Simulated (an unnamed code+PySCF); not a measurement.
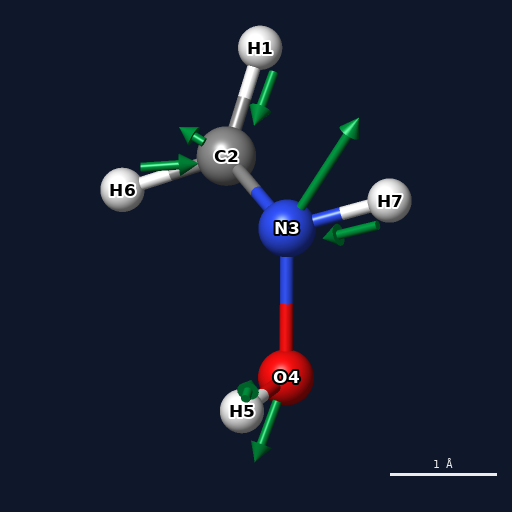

The picture comes from a calculation with the unnamed code+PySCF.

Arrows show the forces on the atoms, 3 Å of arrow for 1 eV/Å; forces under a tenth of the largest aren't drawn. Charge 0, doublet. Level of theory: RO-MP2 (3 frozen)/cc-pVTZ (unnamed code).

**On which atom is the force largest, and how large is it?**

On N3: 0.36 eV/Å.

List the force components in the frame of the picture (x right, y up, z towards the viewer), in eV/Å.

```tsv
atom	Fx	Fy	Fz
H1	−0.06	−0.17	0.06
C2	−0.08	0.05	−0.02
N3	0.18	0.28	0.11
O4	−0.07	−0.19	0.00
H5	0.02	0.06	−0.07
H6	0.18	0.01	0.02
H7	−0.17	−0.04	−0.10
```
